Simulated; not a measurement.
# Layer-resolved density of states of Ca/Ir(100)

The density of states of Ca/Ir(100), projected onto the atoms of each layer (PBE, 6 × 6 k-points in the plane). Symbols along the top name the layers, the dashed line is the Fermi level. The brightest or darkest 1 % of values share one colour.

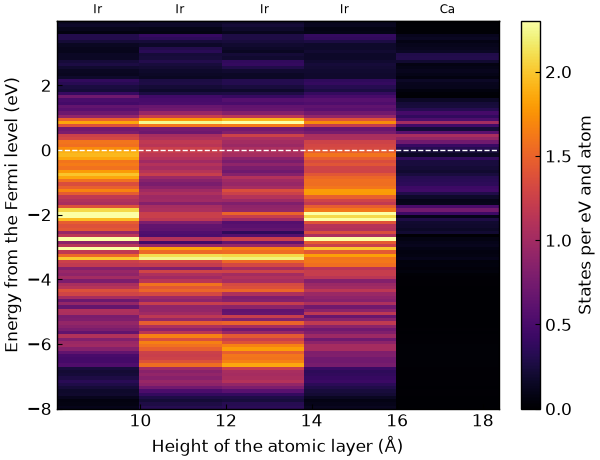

The filled Ca states in this window gather around −1.6 eV: 57 % of them lie within 0.75 eV of it. Within 1 eV of the Fermi level the Ir layer at 9.0 Å has the most states, 1.57 per eV and atom, and the Ca layer at 17.2 Å (one atom a cell, where full layers have four) the fewest, 0.44. There is one Ca atom to 29.5 Å² of surface. Ca sits on the upper face alone, on top of metal atoms; whether it would rather sit elsewhere isn't told here. The lower face is bare. Spin–orbit coupling is left out.

Unless a measurement is named, the values are calculated.

The run (relaxation of atoms and DOS, PBE, CaIr16, 17 atoms, k-mesh 6×6×1, cutoff 420 eV) took 6.6 min on 4 threads of Arm Neoverse V1, shared host.
